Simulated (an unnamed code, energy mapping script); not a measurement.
# CrTe in the zinc-blende structure: exchange couplings from total energies

How strongly do the moments of CrTe in the zinc-blende structure couple under PBE+U (3.5 eV)? The plan is to run several orders and fit a Heisenberg model.

Main program and level: unnamed code; PBE with U = 3.5 eV on Cr d; plane waves, collinear spin, no spin–orbit coupling.

In doubt: warnings of the run leave room for a lower electronic state (step 4), so energies may not be the lowest and differences between runs may mislead.

## Step 1: Set-up

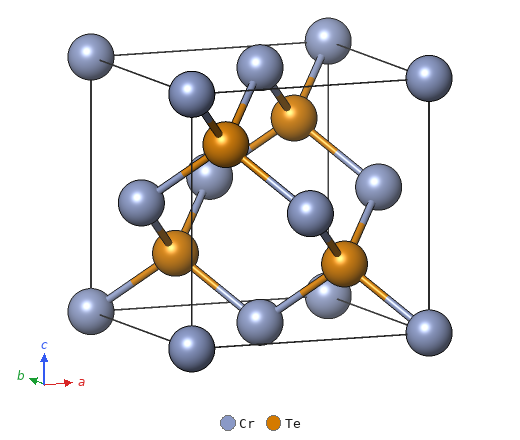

Start, viewed slightly off an axis; chromium light blue, tellurium orange. This picture shows the conventional cell, with its axes. Bonds to atoms that aren't drawn are left out. Some periodic images of atoms are drawn too.

This cell was built for the study (zincblende prototype, lattice guessed from radii), not taken from an experiment; the compound need not form in this structure.

The cell was relaxed beforehand in the unnamed code under PBE with U = 3.5 eV on Cr d, from parallel moments.

A Hubbard U penalises fractional filling of the shell. It raises the cost of virtual hops to the neighbours, so couplings that rest on such hops usually weaken.

## Step 2: A first run with parallel moments

One run in the crystal's own cell, under PBE with U = 3.15 eV on Cr d, shows which elements keep a moment. Transition or f elements with 0.3 μB or more enter the spin model; moments induced on other atoms do not.

Contents of input.yaml:

```yaml
crystal:
  lattice:
    - [0.0, 3.1871918244, 3.1871918244]
    - [3.1871918244, 0.0, 3.1871918244]
    - [3.1871918244, 3.1871918244, 0.0]
  atoms:
    - { symbol: Cr, position: [0.0, 0.0, 0.0], spin: 3.0 }
    - { symbol: Te, position: [0.25, 0.25, 0.25] }
magnetization:
  spin_polarized: true
kpoints:
  mp_grid: { grid: [7, 7, 7] }
hamiltonian:
  xc: pbe
  hubbard: { sites: [{ species: Cr, l: d, u_eff: 3.15 }] }
scf:
  occupations: { method: fermi_dirac, width: 0.05 }
output:
  eigenvalues: true
```

Launch:

```bash
$ dft run input.yaml --threads 1 --pin off --max-ram 3072MiB --backend cpu --events-out ev --progress --plain --runs-dir out
```

Numbers of over 12 decimals in the logs are rounded to 6 here.

Log:

```text
Cr: projections on atomic orbitals take those of the free atom [Ne] 3s2 3p6 3d5 4s1, of charge +0.00 (hamiltonian.pseudopotentials.projection_atoms); the dataset's partial waves leave at most 7.0e-7 of an orbital's norm unspanned inside its sphere
Te: projections on atomic orbitals take those of the free atom [Kr] 4d10 5s2 5p4, of charge +0.00 (hamiltonian.pseudopotentials.projection_atoms); the dataset's partial waves leave at most 7.8e-6 of an orbital's norm unspanned inside its sphere
Engine: dft, aarch64-unknown-linux-gnu
Pseudopotentials: kind: paw
Pseudopotential: Cr, paw, valence charge 14, recommended cutoff 420 eV (normal), Cr.paw
Pseudopotential: Te, paw, valence charge 16, recommended cutoff 420 eV (normal), Te.paw
Functional definition: PBE
  parameter kappa = 0.804
  parameter beta = 0.066725
  exchange = pbe_x(kappa = kappa, mu = beta*pi^2/3)
  correlation = pbe_c(beta = beta)
Crystal: 2 atoms, lattice volume = 64.752 Å³
Basis set: ecut = 420 eV, 1243 PW (Γ)
Bands: 21, of which v1, the nominal top of the filled ones, is band 15 counted from 1 (14 counted from 0)
Symmetry: 24 space group operations
Space group: F-43m (ITA 216), of the structure as read, at distance tolerance 4.0e-5 Å
Magnetic group: BNS 216.74 (UNI 1576), of the structure as read, at distance tolerance 4.0e-5 Å
k-points: 20 of 343 (time reversal used)
Non-local potential: Cr, projectors of the file, l = 0: 3, l = 1: 2, l = 2: 3, l = 3: 1
Non-local potential: Te, projectors of the file, l = 0: 2, l = 1: 2, l = 2: 2, l = 3: 2
PAW form: soft (Blöchl's): semilocal exchange-correlation on the pseudo side does not see the compensation charge
PAW one-centre angular grid: Cr, 590 points (default); XC on 64 Gauss nodes
PAW one-centre angular grid: Te, 590 points (default); XC on 64 Gauss nodes
Initial density: superposition of atomic densities (chi_scale 0.1, normalization cell)
Starting moments: Σ|m| = 3 μB on 1 of 2 sites
Initial wavefunctions: pseudopotential atomic-orbital guess
Functional: x = pbe(κ = 0.804, μ = 0.219515), c = pbe(β = 0.066725)
SCF iter   1: F=—  HF=-10355.930482 eV  |F-HF|=—  |Δ(HF+E_count)|=         —  Δρ=4.32e-2 (↑2.40e-2 ↓4.32e-2)  dr2=2.94e0  dr2_m=2.37e-1  M=4.000 μB ∫|m|=4.191 μB  β_m=1.00  ethr=3.10e-3  ⟨swp⟩=5.9  Hψ=4058  notcnv=0
preconditioner: auto → Kerker (q_TF=auto, 2.400 Å⁻¹)  [metal: Δε(μ)=0.081 eV  Ē_g=7.852 eV  σ=0.050 eV  W_gap=0.38  n_scr=14 (ndim 8)  ℏωp=16.0 eV  f_vac=0.056  D(μ)=1.71/eV (n_scr^D=14)]
spin=Collinear: Kerker preconditioning applied to the charge; magnetization (m = ρ↑ − ρ↓) channel mixes plain (no charge-response kernel on spin).
[...]
SCF iter  14: F=—  HF=-10356.315427 eV  |F-HF|=—  |Δ(HF+E_count)|=   4.87e-4  Δρ=3.89e-5 (↑2.92e-5 ↓3.89e-5)  dr2=9.70e-7  dr2_m=2.00e-7  M=4.000 μB ∫|m|=4.835 μB  β_m=0.71  ethr=2.05e-8  ⟨swp⟩=2.5  Hψ=1433  notcnv=0  defer=40
SCF iter  15: F=—  HF=-10356.315427 eV  |F-HF|=—  |Δ(HF+E_count)|=   7.79e-7  Δρ=2.85e-5 (↑2.85e-5 ↓1.10e-5)  dr2=7.18e-7  dr2_m=1.79e-7  M=4.000 μB ∫|m|=4.835 μB  β_m=0.70  ethr=3.23e-9  ⟨swp⟩=2.0  Hψ=1379  notcnv=0  defer=40
SCF iter  16: F=—  HF=-10356.315427 eV  |F-HF|=—  |Δ(HF+E_count)|=   1.96e-9  Δρ=1.41e-5 (↑1.41e-5 ↓5.93e-6)  dr2=1.34e-7  dr2_m=2.15e-8  M=4.000 μB ∫|m|=4.835 μB  β_m=0.78  ethr=2.39e-9  ⟨swp⟩=2.1  Hψ=1180  notcnv=0  defer=40
SCF iter  17: F=-10356.315427 eV  HF=-10356.315427 eV  |F-HF|=1.17e-8  |Δ(HF+E_count)|=   2.39e-8  Δρ=5.85e-6 (↑5.85e-6 ↓2.57e-6)  dr2=3.03e-8  dr2_m=2.90e-9  M=4.000 μB ∫|m|=4.835 μB  ethr=3.33e-10  ⟨swp⟩=5.1  Hψ=2341  notcnv=0
SCF 1 converged in 17 iterations: F = -10356.315427 eV  dr2 = 3.03e-8
[...]
the search or the solves at the SCF's close seem to have found levels that the self-consistency loop had missed (the run counts 1). By its estimate they hold under 1e-12 electrons; where the run keeps them, the occupations were computed again with them
SCF converged after 17 iterations
Magnetization: 4.0000 μB (17.0000 up, 13.0000 down)
Absolute magnetization: 4.8389 μB (∫|ρ↑−ρ↓|, with the PAW one-centre terms)
Spin contamination: 0.3365 ħ² per cell (⟨S²⟩ above its minimum at these occupations)
Per-site moments (μB) at R_I (Å): [(3.918725, 1.138578), (-0.295207, 1.138578)]
Free energy (F): -10356.315427 eV
Harris-Foulkes:  -10356.315427 eV  (|F-HF|=1.17e-8)
Internal energy: -10356.304117 eV  (E = F + TS)
E sigma→0 (E₀):  -10356.309772 eV
Entropy (-TS):   -0.011310 eV (-5.655 meV/atom)
Fermi energy:    6.489634 eV
--- Per-component energies (eV) ---
  E_band       = -597.649855
  E_kinetic    = 521.556097
  E_local      = -3585.761650  (includes V_loc(G=0)·N_el)
  E_nonlocal   = -222.701885
  E_hartree    = 1801.489669
  E_xc         = -260.655563
  E_vxc        = -277.765684  (∫ρ·V_xc dr)
  E_hubbard    = 0.887944  (on-site DFT+U / exact-exchange correction)
  E_vhub       = -5.847113  (the Hubbard potential's part of the band-sum identity)
  E_paw        = -5864.615132  (= ΣΔE_a)
  E_vpaw       = -630.113983  (= ΣTr[D̂ρ^β])
  E_aug_tail   = 0.000180  (compensation charges beyond the density's cutoff)
  E_ewald      = -2746.503777
  E_smearing   = -0.011310  (= −TS)
  E_closure    = 0.000000  (closes the sum)
  Σ components = -10356.315427   (vs F -10356.315427, Δ=0.00e0)
--- Band table (eV; the first three rows and the last of 40) ---
  k-point 0 ↑: bands = [... 11 lower, 3.3716, 3.3716, 4.3684, 4.3684, 8.2206, 8.2206, 8.2206, 8.5255, ... 2 higher]
  k-point 1 ↑: bands = [... 11 lower, 3.4084, 3.4084, 4.3645, 4.3645, 7.0393, 7.9830, 7.9830, 9.4024, ... 2 higher]
  k-point 2 ↑: bands = [... 11 lower, 3.4699, 3.4699, 4.4016, 4.4016, 5.7910, 7.5081, 7.5081, 9.7527, ... 2 higher]
  k-point 19 ↓: bands = [... 11 lower, 3.8692, 4.6487, 9.5539, 10.3249, 10.7189, 11.0507, 11.3878, 12.8174, ... 2 higher]
Occupation matrices written to <dir>
```

The job ended after 14 s (1 thread of Arm Neoverse V2, shared host; peak memory 0.36 GiB).

Reading the cycles: dr2 is the Hartree energy of the density residual (eV), the measure of convergence; HF is the Harris–Foulkes estimate of the energy, which meets the free energy F at convergence.

Spin moment in the sphere by atom:

| atom | spin moment in the sphere (μB) |
| --- | --- |
| Cr1 | 3.92 |
| Te2 | -0.30 |

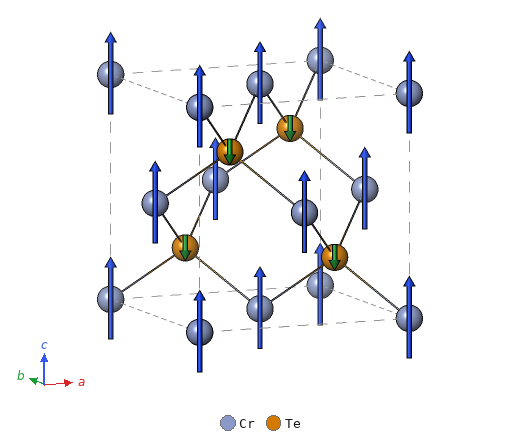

Spin moment in the sphere as arrows, the longest 3.92 μB. Up and down stand for the sign. Arrows give size and sign along the axis of quantisation, drawn up and down the page. Each arrow also spans its atom, so small moments look longer than they are. The two directions have two colours. Bonds to atoms that aren't drawn are left out. Some periodic images of atoms are drawn too.

The run ends ferromagnetic; Cr carries the moments.

## Step 3: Parallel start in cell A (4 atoms)

The parallel order is the zero of energy for this cell and mesh.

Contents of input.yaml:

```yaml
crystal:
  lattice:
    - [0.0, -3.1871918244, -3.1871918244]
    - [-3.1871918244, 0.0, -3.1871918244]
    - [3.1871918244, 3.1871918244, -6.3743836488]
  atoms:
    - { symbol: Cr, position: [0.5, 0.5, 0.5], spin: 3.0 }
    - { symbol: Cr, position: [0.0, 0.0, 0.0], spin: 3.0 }
    - { symbol: Te, position: [0.125, 0.125, 0.625] }
    - { symbol: Te, position: [0.625, 0.625, 0.125] }
magnetization:
  spin_polarized: true
kpoints:
  mp_grid: { grid: [7, 7, 7] }
hamiltonian:
  xc: pbe
  hubbard: { sites: [{ species: Cr, l: d, u_eff: 3.5 }] }
scf:
  occupations: { method: fermi_dirac, width: 0.05 }
output:
  eigenvalues: true
  write_density: true
  write_potential: true
  elf: true
  volumetric_format: npy
```

Log:

```text
[...]
Crystal: 4 atoms, lattice volume = 129.504 Å³
Basis set: ecut = 420 eV, 2503 PW (Γ)
Bands: 40, of which v1, the nominal top of the filled ones, is band 30 counted from 1 (29 counted from 0)
Symmetry: 12 space group operations
[...]
k-points: 44 of 343 (time reversal used)
[...]
Starting moments: Σ|m| = 6 μB on 2 of 4 sites
[...]
SCF iter   1: F=—  HF=-20711.518357 eV  |F-HF|=—  |Δ(HF+E_count)|=         —  Δρ=4.34e-2 (↑2.32e-2 ↓4.34e-2)  dr2=5.69e0  dr2_m=4.97e-1  M=8.000 μB ∫|m|=8.422 μB  β_m=1.00  ethr=3.10e-3  ⟨swp⟩=6.5  Hψ=13789  notcnv=0
[...]
SCF iter  17: F=-20712.439922 eV  HF=-20712.439922 eV  |F-HF|=1.09e-8  |Δ(HF+E_count)|=   1.07e-7  Δρ=3.23e-6 (↑2.46e-6 ↓3.23e-6)  dr2=3.12e-8  dr2_m=3.05e-9  M=8.000 μB ∫|m|=9.752 μB  ethr=1.67e-10  ⟨swp⟩=6.5  Hψ=9960  notcnv=0
SCF 1 converged in 17 iterations: F = -20712.439922 eV  dr2 = 3.12e-8
[...]
SCF converged after 17 iterations
Magnetization: 8.0000 μB (34.0000 up, 26.0000 down)
Absolute magnetization: 9.7591 μB (∫|ρ↑−ρ↓|, with the PAW one-centre terms)
[...]
Per-site moments (μB) at R_I (Å): [(3.938437, 1.138578), (3.938437, 1.138578), (-0.308248, 1.138578), (-0.308248, 1.138578)]
Free energy (F): -20712.439922 eV
[...]
Internal energy: -20712.421568 eV  (E = F + TS)
E sigma→0 (E₀):  -20712.430745 eV
Entropy (-TS):   -0.018354 eV (-4.589 meV/atom)
Fermi energy:    6.454824 eV
[...]
--- Band table (eV; the first three rows and the last of 88) ---
  k-point 0 ↑: bands = [... 26 lower, 4.2325, 4.2325, 4.3834, 4.3834, 4.8261, 7.0567, 7.0567, 8.1934, ... 6 higher]
  k-point 1 ↑: bands = [... 26 lower, 4.2306, 4.2306, 4.3638, 4.3638, 4.9326, 7.1111, 7.1111, 7.6823, ... 6 higher]
  k-point 2 ↑: bands = [... 26 lower, 4.2290, 4.2290, 4.3170, 4.3170, 5.2418, 7.0029, 7.2617, 7.2617, ... 6 higher]
  k-point 43 ↓: bands = [... 26 lower, 9.7199, 9.8347, 10.4208, 10.4473, 10.8624, 10.8895, 11.3725, 11.3802, ... 6 higher]
Occupation matrices written to <dir>
```

Elapsed: 1.7 min, on 1 thread; peak memory 0.64 GiB.

Spin moment in the sphere by atom:

| atom | spin moment in the sphere (μB) |
| --- | --- |
| Cr1 | 3.94 |
| Cr2 | 3.94 |
| Te3 | -0.31 |
| Te4 | -0.31 |

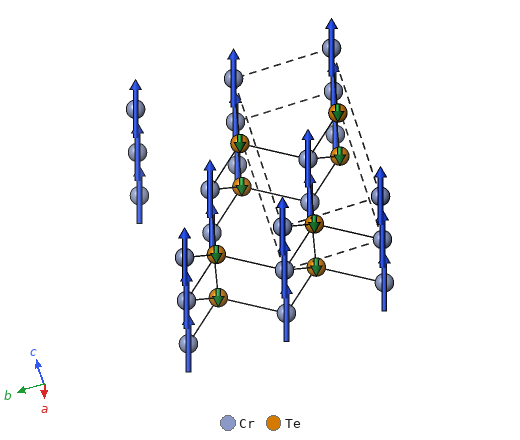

Spin moment in the sphere as arrows, the longest 3.94 μB. Up and down stand for the sign. Arrows give size and sign along the axis of quantisation, drawn up and down the page. Each arrow also spans its atom, so small moments look longer than they are. The two directions have two colours. Bonds to atoms that aren't drawn are left out. 2×2×1 cells are drawn. Some periodic images of atoms are drawn too.

The run ends ferromagnetic.

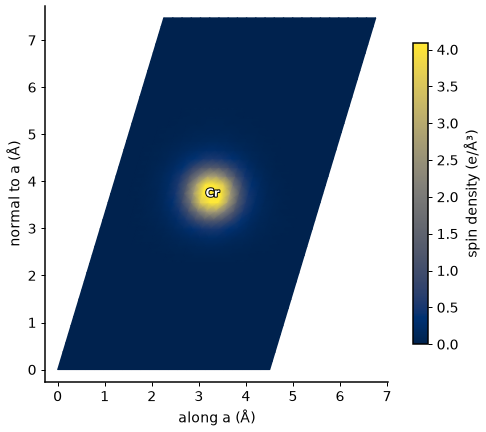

Spin density in the ac plane at fractional y = 0.000, with atoms of Cr within 0.2 Å of it. The map starts off the cell's origin, so that atoms lie inside it.

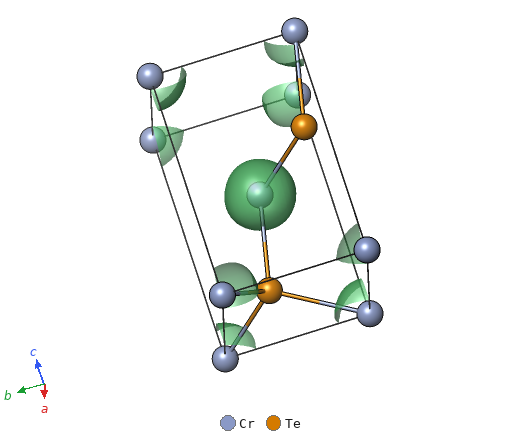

Surface of spin density = 0.21 e/Å³, which holds about 70 % of the integral of its size. Bonds to atoms that aren't drawn are left out.

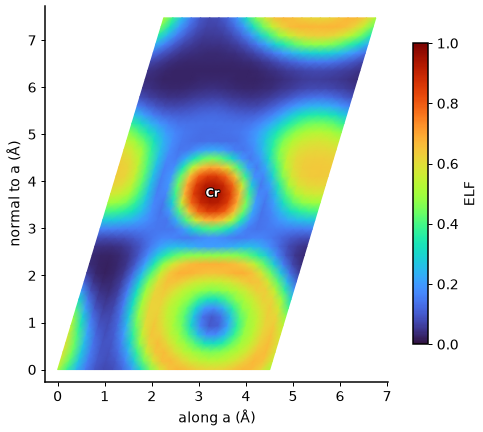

ELF in the ac plane at fractional y = 0.000, with atoms of Cr within 0.2 Å of it. It is the smooth field of the valence electrons, not physical close to the nuclei. The map starts off the cell's origin, so that atoms lie inside it.

## Step 4: Order 2: compensated +−, cell A of 4 atoms

This order reverses 6 of the 12 neighbours at 4.51 Å and 6 of the 6 neighbours at 6.37 Å, counted for an average magnetic atom.

Edit input.yaml of step 3 so:

```diff
@@ -7,3 +7,3 @@
     - { symbol: Cr, position: [0.5, 0.5, 0.5], spin: 3.0 }
-    - { symbol: Cr, position: [0.0, 0.0, 0.0], spin: 3.0 }
+    - { symbol: Cr, position: [0.0, 0.0, 0.0], spin: -3.0 }
     - { symbol: Te, position: [0.125, 0.125, 0.625] }
```

Log:

```text
[...]
Crystal: 4 atoms, lattice volume = 129.504 Å³
Basis set: ecut = 420 eV, 2503 PW (Γ)
Bands: 40, of which v1, the nominal top of the filled ones, is band 30 counted from 1 (29 counted from 0)
Symmetry: 6 space group operations
[...]
k-points: 44 of 343 (time reversal used)
[...]
Starting moments: Σ|m| = 6 μB on 2 of 4 sites
Starting magnetic order: antiferromagnet; a translation exchanges its spin sublattices: spin-degenerate at every k-point
[...]
SCF iter   1: F=—  HF=-20711.234292 eV  |F-HF|=—  |Δ(HF+E_count)|=         —  Δρ=3.54e-2 (↑3.54e-2 ↓3.54e-2)  dr2=6.49e0  dr2_m=4.09e-1  M=0.000 μB ∫|m|=8.054 μB  β_m=1.00  ethr=3.10e-3  ⟨swp⟩=6.1  Hψ=7118  notcnv=0  defer=2
[...]
SCF iter  13: F=—  HF=-20711.999762 eV  |F-HF|=—  |Δ(HF+E_count)|=   1.11e-3  Δρ=6.29e-5 (↑6.29e-5 ↓6.29e-5)  dr2=9.79e-6  dr2_m=3.18e-6  M=0.000 μB ∫|m|=9.474 μB  β_m=0.30  ethr=2.40e-8  ⟨swp⟩=2.0  Hψ=3003  notcnv=0  defer=85
[...]
spin-set hold released at iteration 13 (site moments contracting): the magnetisation degrees of freedom join the quasi-Newton model from the next iteration; the mixer history was flushed
SCF iter  14: F=—  HF=-20712.000359 eV  |F-HF|=—  |Δ(HF+E_count)|=   5.97e-4  Δρ=9.45e-5 (↑9.45e-5 ↓9.45e-5)  dr2=2.00e-5  dr2_m=7.56e-6  M=0.000 μB ∫|m|=9.476 μB  β_m=0.65  ethr=1.63e-8  ⟨swp⟩=2.0  Hψ=2996  notcnv=0  defer=85
[...]
SCF iter  18: F=-20712.000980 eV  HF=-20712.000980 eV  |F-HF|=3.86e-9  |Δ(HF+E_count)|=   1.22e-7  Δρ=3.00e-6 (↑3.00e-6 ↓3.00e-6)  dr2=4.30e-8  dr2_m=1.28e-9  M=0.000 μB ∫|m|=9.482 μB  ethr=1.67e-10  ⟨swp⟩=10.1  Hψ=5706  notcnv=0
SCF 1 converged in 18 iterations: F = -20712.000980 eV  dr2 = 4.30e-8
[...]
WARN: an SCF from ferromagnetic starting moments (-3.98, -3.98, 0.00, 0.00 Bohr magnetons, atom by atom) was not made, by what the run has read of turns of its moments that order reads lower: the deck asks for what bars it, or types moments that do (magnetization.spin_polarized, in the input reference, names some of the keys), or the run goes by scf.lower_state_search: light, the default, which as a rule tries one only behind a close that has lost an order of both signs, or on which an open d or half-filled 4f shell of a PAW file has lost a moment that was set nearer to Hund's than to what is left; [rest of the remark cut]
SCF converged after 18 iterations
Magnetization: 0.0000 μB (30.0000 up, 30.0000 down)
Absolute magnetization: 9.4897 μB (∫|ρ↑−ρ↓|, with the PAW one-centre terms)
[...]
Per-site moments (μB) at R_I (Å): [(3.930619, 1.138578), (-3.930619, 1.138578), (-0.196074, 1.138578), (0.196074, 1.138578)]
Free energy (F): -20712.000980 eV
[...]
Internal energy: -20711.967879 eV  (E = F + TS)
E sigma→0 (E₀):  -20711.984430 eV
Entropy (-TS):   -0.033101 eV (-8.275 meV/atom)
Fermi energy:    6.352539 eV
[...]
--- Band table (eV; the first three rows and the last of 88) ---
  k-point 0 ↑: bands = [... 26 lower, 5.3969, 5.3969, 6.8711, 7.5389, 7.5389, 8.8384, 10.1415, 10.8355, ... 6 higher]
  k-point 1 ↑: bands = [... 26 lower, 5.3936, 5.3936, 6.7022, 7.5324, 7.5324, 9.0324, 10.1891, 10.8523, ... 6 higher]
  k-point 2 ↑: bands = [... 26 lower, 5.3860, 5.3860, 6.3805, 7.5180, 7.5180, 9.3997, 10.3390, 10.8895, ... 6 higher]
  k-point 43 ↓: bands = [... 26 lower, 4.3921, 4.9305, 5.4716, 5.7977, 5.8599, 9.8328, 10.1994, 10.6250, ... 6 higher]
Occupation matrices written to <dir>
```

Run time: 57 s. Hardware: 1 thread; peak memory 0.61 GiB.

Spin moment in the sphere by atom:

| atom | spin moment in the sphere (μB) |
| --- | --- |
| Cr1 | 3.93 |
| Cr2 | -3.93 |
| Te3 | -0.20 |
| Te4 | 0.20 |

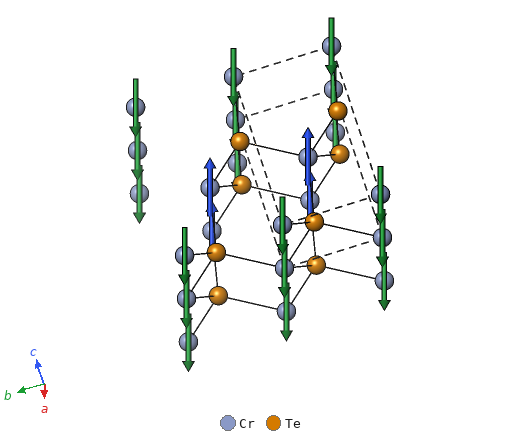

Spin moment in the sphere as arrows, the longest 3.93 μB. Up and down stand for the sign. Arrows give size and sign along the axis of quantisation, drawn up and down the page. The two directions have two colours. Bonds to atoms that aren't drawn are left out. 2×2×1 cells are drawn. Some periodic images of atoms are drawn too.

The run ends antiferromagnetic, 223.16 meV a magnetic atom above the parallel order of its cell (energies taken at zero occupation width, not the printed F).

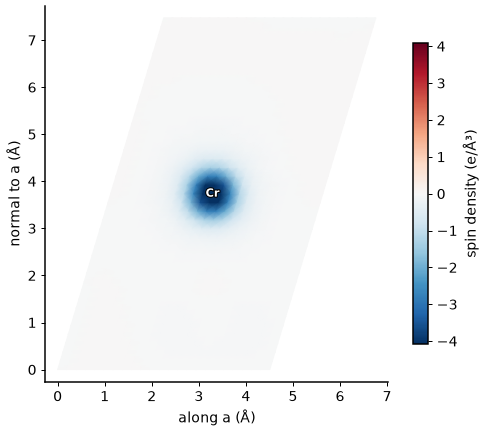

Spin density in the ac plane at fractional y = 0.000, with atoms of Cr within 0.2 Å of it. The map starts off the cell's origin, so that atoms lie inside it.

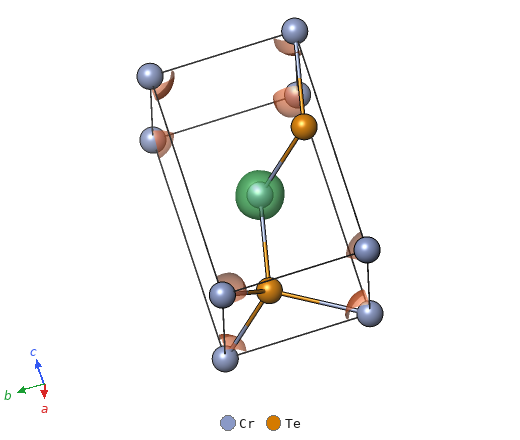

Surfaces of spin density = ±0.84 e/Å³, which hold about 50 % of the integral of its size. The two colours are the two signs. Bonds to atoms that aren't drawn are left out.

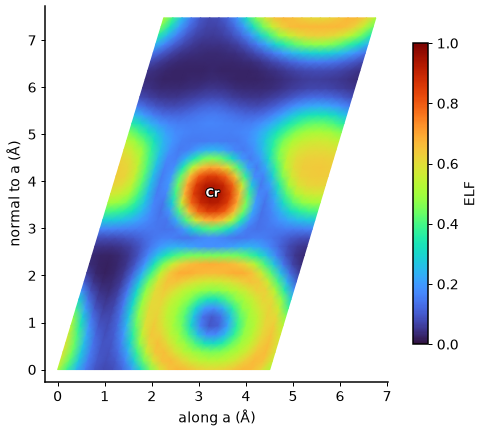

ELF in the ac plane at fractional y = 0.000, with atoms of Cr within 0.2 Å of it. It is the smooth field of the valence electrons, not physical close to the nuclei. The map starts off the cell's origin, so that atoms lie inside it.

(Continued in part 2 of 2.)

[Logs and program files are shortened in this print: banners, set-up blocks, solver, clock and traceback lines can be left out without a mark of their own.]

[Logs are printed without paths, hosts, clocks, repeated set-up lines and the standing remarks that a program may print on its own settings, such as how far it seeks lower states.]

[Hosts, paths, dates, database ids (printed as entryN), source tags and the programs' standing remarks are cut or masked in the printed files.]

[Where a cell is said to come from a database of computed structures, the database is the Materials Project.]
